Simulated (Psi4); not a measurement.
Property calculation of C$_{2}$H$_{6}$AlN (part 1 of 2)

The run: property calculation of C$_{2}$H$_{6}$AlN. Method and program: PBE/aug-cc-pVQZ, RKS (Psi4 1.11).

The geometry comes from this level: PBE0-D4/def2-TZVP.

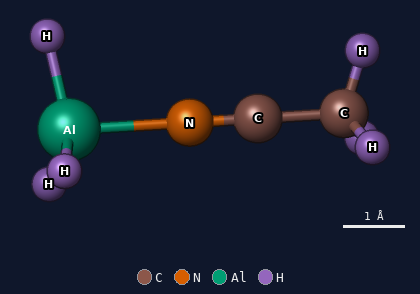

Figure 1. The input geometry (ball-and-stick view, seen at a tilt). Sticks mark near contacts. Bond lengths as drawn: Al–H 1.60 Å, Al–N 2.02 Å, C–C 1.44 Å, C–H 1.09 Å and C–N 1.14 Å.

Summary:

| quantity | value |
| --- | --- |
| outcome | converged |
| total energy | −376.734749 hartree |
| basis functions | 600 |
| HOMO | −5.97 eV |
| LUMO | −1.88 eV |
| dipole moment | 8.08 D |
| hardware | 1 thread of Intel Xeon @ 2.60GHz (Ice Lake), 24 GiB of memory available, shared host |
| wall time | 5.4 min |
| peak memory | 1.5 GiB |

The input (input.dat):
```
memory 1600 MB

molecule {
  C     -1.88878126     2.91830405    -2.29904080
  C     -0.65101065     1.00816889    -0.80199977
  N      0.33126899    -0.50587968     0.38550413
  Al     2.07794285    -3.17908626     2.49047006
  H     -2.83251049     4.26794645    -1.05824663
  H     -3.28509990     2.03542401    -3.53322094
  H     -0.49340749     3.90984335    -3.44875018
  H      1.01686163    -5.65235981     1.11229280
  H      0.92785553    -2.48895828     5.20052629
  H      4.95353909    -2.40996773     1.95813421
  units au
  symmetry c1
}

set {
  basis aug-cc-pVQZ
  puream true
  scf_type df
  dft_radial_points 99
  dft_spherical_points 590
}

energy_value, wavefunction = energy('pbe', return_wfn=True)
oeprop(wavefunction, 'DIPOLE', 'QUADRUPOLE', 'MULLIKEN_CHARGES', 'LOWDIN_CHARGES', title='PBE')
```

Command:
```bash
psi4 -i input.dat -o output.dat -n 1
```

What the program printed:
```
Psi4 1.11 release

   => Loading Basis Set <=

    Name: AUG-CC-PVQZ
    Role: ORBITAL
    Keyword: BASIS

         ---------------------------------------------------------
                                   SCF
                              RKS Reference
                        1 Threads,   1525 MiB Core
         ---------------------------------------------------------

  ==> Geometry <==

    Molecular point group: c1
    Full point group: C1

    Geometry (in Bohr), charge = 0, multiplicity = 1:

       Center              X                  Y                   Z               Mass
    ------------   -----------------  -----------------  -----------------  -----------------
         C           -2.318405235319     3.567079740628    -2.800437779012    12.000000000000
         C           -1.080634625319     1.656944580628    -1.303396749012    12.000000000000
         N           -0.098354985319     0.142896010628    -0.115892849012    14.003074004430
         AL           1.648318874681    -2.530310569372     1.989073080988    26.981538530000
         H           -3.262134465319     4.916722140628    -1.559643609012     1.007825032230
         H           -3.714723875319     2.684199700628    -4.034617919012     1.007825032230
         H           -0.923031465319     4.558619040628    -3.950147159012     1.007825032230
         H            0.587237654681    -5.003584119372     0.610895820988     1.007825032230
         H            0.498231554681    -1.840182589372     4.699129310988     1.007825032230
         H            4.523915114681    -1.761192039372     1.456737230988     1.007825032230

  Running in c1 symmetry.

  Rotational constants: A =      1.57019  B =      0.06664  C =      0.06664 [cm^-1]
  Rotational constants: A =  47073.08944  B =   1997.95666  C =   1997.95173 [MHz]
  Nuclear repulsion =  131.584283595478723

  Charge       = 0
  Multiplicity = 1
  Electrons    = 38
  Nalpha       = 19
  Nbeta        = 19

  ==> Algorithm <==

  SCF Algorithm Type is DF.
  DIIS enabled.
  MOM disabled.
  Fractional occupation disabled.
  Guess Type is SAD.
  Energy threshold   = 1.00e-06
  Density threshold  = 1.00e-06
  Integral threshold = 1.00e-12

  ==> Primary Basis <==

  Basis Set: AUG-CC-PVQZ
    Blend: AUG-CC-PVQZ
    Number of shells: 166
    Number of basis functions: 600
    Number of Cartesian functions: 754
    Spherical Harmonics?: true
    Max angular momentum: 4

  ==> DFT Potential <==

   => LibXC <=

    Version 7.1.2

   => Composite Functional: PBE <=

    PBE GGA Exchange-Correlation Functional

    Deriv               =              1
    GGA                 =           TRUE
    Meta                =          FALSE

    Exchange Hybrid     =          FALSE
    MP2 Hybrid          =          FALSE

   => Exchange Functionals <=

    1.0000     XC_GGA_X_PBE

   => Correlation Functionals <=

    1.0000     XC_GGA_C_PBE

   => LibXC Density Thresholds  <==

    XC_GGA_C_PBE:  1.00E-12
    XC_GGA_X_PBE:  1.00E-15

   => Molecular Quadrature <=

    Radial Scheme          =       TREUTLER
    Pruning Scheme         =           NONE
    Nuclear Scheme         =       TREUTLER

    Blocking Scheme        =         OCTREE
    BS radius alpha        =              1
    Pruning alpha          =              1
    Radial Points          =             99
    Spherical Points       =            590
    Total Points           =         559542
    Total Blocks           =           3986
    Max Points             =            256
    Max Functions          =            529
    Weights Tolerance      =       1.00E-15

   => Loading Basis Set <=

    Name: (AUG-CC-PVQZ AUX)
    Role: JKFIT
    Keyword: DF_BASIS_SCF

  ==> Integral Setup <==

  ==> DiskDFJK: Density-Fitted J/K Matrices <==

    J tasked:                  Yes
    K tasked:                   No
    wK tasked:                  No
    Integrals threads:           1
    Memory [MiB]:             1029
    Algorithm:                Disk
    Integral Cache:           NONE
    Schwarz Cutoff:          1E-12
    Fitting Condition:       1E-10

   => Auxiliary Basis Set <=

  Basis Set: (AUG-CC-PVQZ AUX)
    Blend: AUG-CC-PVQZ-JKFIT
    Number of shells: 256
    Number of basis functions: 1066
    Number of Cartesian functions: 1447
    Spherical Harmonics?: true
    Max angular momentum: 5

  Cached 1.7% of DFT collocation blocks in 0.121 [GiB].

  Minimum eigenvalue in the overlap matrix is 1.3977698499E-06.
  Reciprocal condition number of the overlap matrix is 1.0121225788E-07.
    Using symmetric orthogonalization.

  ==> Pre-Iterations <==

  SCF Guess: Superposition of Atomic Densities via on-the-fly atomic UHF (no occupation information).

   -------------------------
    Irrep   Nso     Nmo
   -------------------------
     A        600     600
   -------------------------
    Total     600     600
   -------------------------

  ==> Iterations <==

                           Total Energy        Delta E     RMS |[F,P]|

   @DF-RKS iter SAD:  -375.88368292677262   -3.75884e+02   0.00000e+00
   @DF-RKS iter   1:  -376.28100470493382   -3.97322e-01   1.63176e-03 DIIS/ADIIS
   @DF-RKS iter   2:  -375.69243893189332    5.88566e-01   2.29954e-03 DIIS/ADIIS
   @DF-RKS iter   3:  -376.50853578375865   -8.16097e-01   1.18036e-03 DIIS/ADIIS
   @DF-RKS iter   4:  -376.72891751760199   -2.20382e-01   1.65691e-04 DIIS/ADIIS
   @DF-RKS iter   5:  -376.73387632726764   -4.95881e-03   6.00209e-05 DIIS
   @DF-RKS iter   6:  -376.73473274969172   -8.56422e-04   8.95183e-06 DIIS
   @DF-RKS iter   7:  -376.73474600812233   -1.32584e-05   4.15707e-06 DIIS
   @DF-RKS iter   8:  -376.73474919237134   -3.18425e-06   1.07848e-06 DIIS
   @DF-RKS iter   9:  -376.73474941695400   -2.24583e-07   1.88531e-07 DIIS
  Energy and wave function converged.

  ==> Post-Iterations <==

   Electrons on quadrature grid:
      Ntotal   =   37.9999997646 ; deviation = -2.354e-07

    Orbital Energies [Eh]
    ---------------------

    Doubly Occupied:

       1A    -55.318398     2A    -14.045779     3A     -9.990990
       4A     -9.973158     5A     -3.875076     6A     -2.481626
       7A     -2.474911     8A     -2.474908     9A     -0.899828
      10A     -0.757830    11A     -0.519688    12A     -0.464250
      13A     -0.464232    14A     -0.456470    15A     -0.364136
      16A     -0.364132    17A     -0.299687    18A     -0.219379
      19A     -0.219372

    Virtual:

      20A     -0.069089    21A     -0.069084    22A     -0.049449
      23A     -0.003279    24A     -0.001927    25A     -0.001921
      26A      0.010653    27A      0.021494    28A      0.021500
      29A      0.024797    30A      0.034294    31A      0.034297
      32A      0.037699    33A      0.049705    34A      0.049711
      35A      0.052003    36A      0.055113    37A      0.055118
      38A      0.064330    39A      0.064337    40A      0.067450
      41A      0.073353    42A      0.073379    43A      0.073387
      44A      0.097228    45A      0.107266    46A      0.107270
      47A      0.111711    48A      0.120541    49A      0.121838
      50A      0.121863    51A      0.129812    52A      0.134851
      53A      0.134892    54A      0.149988    55A      0.151712
      56A      0.151788    57A      0.153265    58A      0.167719
      59A      0.169887    60A      0.169915    61A      0.177568
      62A      0.177613    63A      0.198533    64A      0.204520
      65A      0.210384    66A      0.212225    67A      0.212236
      68A      0.213770    69A      0.213801    70A      0.222882
      71A      0.233166    72A      0.233202    73A      0.233770
      74A      0.243136    75A      0.243168    76A      0.259541
      77A      0.274484    78A      0.274497    79A      0.282718
      80A      0.282732    81A      0.287599    82A      0.289075
      83A      0.295534    84A      0.302919    85A      0.303007
      86A      0.308450    87A      0.308453    88A      0.316285
      89A      0.321128    90A      0.327049    91A      0.327113
      92A      0.334363    93A      0.334433    94A      0.362800
      95A      0.373893    96A      0.373978    97A      0.389151
      98A      0.395882    99A      0.395915   100A      0.406401
     101A      0.406659   102A      0.409698   103A      0.422467
     104A      0.422894   105A      0.425457   106A      0.458860
     107A      0.458904   108A      0.464361   109A      0.489791
     110A      0.489913   111A      0.496684   112A      0.516000
     113A      0.518035   114A      0.523198   115A      0.523262
     116A      0.539797   117A      0.539915   118A      0.549684
     119A      0.549977   120A      0.550147   121A      0.554142
     122A      0.579490   123A      0.585399   124A      0.585507
     125A      0.597390   126A      0.605448   127A      0.605614
     128A      0.615091   129A      0.627756   130A      0.627809
     131A      0.645738   132A      0.652618   133A      0.681517
     134A      0.681775   135A      0.689915   136A      0.693999
     137A      0.694315   138A      0.697022   139A      0.705977
     140A      0.706027   141A      0.716336   142A      0.723900
     143A      0.724019   144A      0.729479   145A      0.729577
     146A      0.744688   147A      0.744888   148A      0.755302
     149A      0.757981   150A      0.776790   151A      0.776858
     152A      0.786076   153A      0.793138   154A      0.793287
     155A      0.803369   156A      0.804502   157A      0.804562
     158A      0.815065   159A      0.815346   160A      0.832385
     161A      0.851380   162A      0.851410   163A      0.875073
     164A      0.875111   165A      0.880588   166A      0.886640
     167A      0.902942   168A      0.911555   169A      0.911757
     170A      0.927963   171A      0.928295   172A      0.933973
     173A      0.945441   174A      0.945697   175A      0.954395
     176A      0.968288   177A      0.982141   178A      0.987020
     179A      0.987084   180A      0.990835   181A      1.011739
     182A      1.011800   183A      1.031887   184A      1.032280
     185A      1.037100   186A      1.045587   187A      1.049516
     188A      1.059380   189A      1.059529   190A      1.076180
     191A      1.096611   192A      1.111575   193A      1.111772
     194A      1.147793   195A      1.148101   196A      1.181945
     197A      1.182281   198A      1.185237   199A      1.216013
     200A      1.239526   201A      1.239745   202A      1.242687
     203A      1.249353   204A      1.249544   205A      1.269622
     206A      1.276016   207A      1.277169   208A      1.278592
     209A      1.296261   210A      1.297606   211A      1.326450
     212A      1.364428   213A      1.364511   214A      1.390381
     215A      1.411194   216A      1.411308   217A      1.412836
     218A      1.435791   219A      1.436103   220A      1.463150
     221A      1.481418   222A      1.481528   223A      1.490759
     224A      1.506235   225A      1.506522   226A      1.516273
     227A      1.525255   228A      1.525716   229A      1.589476
     230A      1.594102   231A      1.594894   232A      1.595072
     233A      1.618175   234A      1.618620   235A      1.649219
     236A      1.650916   237A      1.651114   238A      1.681102
     239A      1.681189   240A      1.713689   241A      1.713840
     242A      1.730406   243A      1.732767   244A      1.733055
     245A      1.750337   246A      1.754619   247A      1.754682
     248A      1.759031   249A      1.768874   250A      1.769333
     251A      1.778764   252A      1.792643   253A      1.792923
     254A      1.799653   255A      1.822485   256A      1.836265
     257A      1.836371   258A      1.849510   259A      1.849907
     260A      1.859413   261A      1.883377   262A      1.883646
     263A      1.884062   264A      1.886305   265A      1.892607
     266A      1.914251   267A      1.914432   268A      1.925194
     269A      1.942655   270A      1.942744   271A      1.952666
     272A      1.975412   273A      1.975550   274A      1.986247
     275A      2.006112   276A      2.007300   277A      2.007606
     278A      2.015514   279A      2.019221   280A      2.019703
     281A      2.032825   282A      2.049634   283A      2.076051
     284A      2.076279   285A      2.080853   286A      2.081317
     287A      2.114083   288A      2.126706   289A      2.126837
     290A      2.154751   291A      2.155148   292A      2.164038
     293A      2.178814   294A      2.179316   295A      2.179426
     296A      2.205693   297A      2.206222   298A      2.214696
     299A      2.225575   300A      2.251570   301A      2.251647
     302A      2.287584   303A      2.288680   304A      2.289986
```
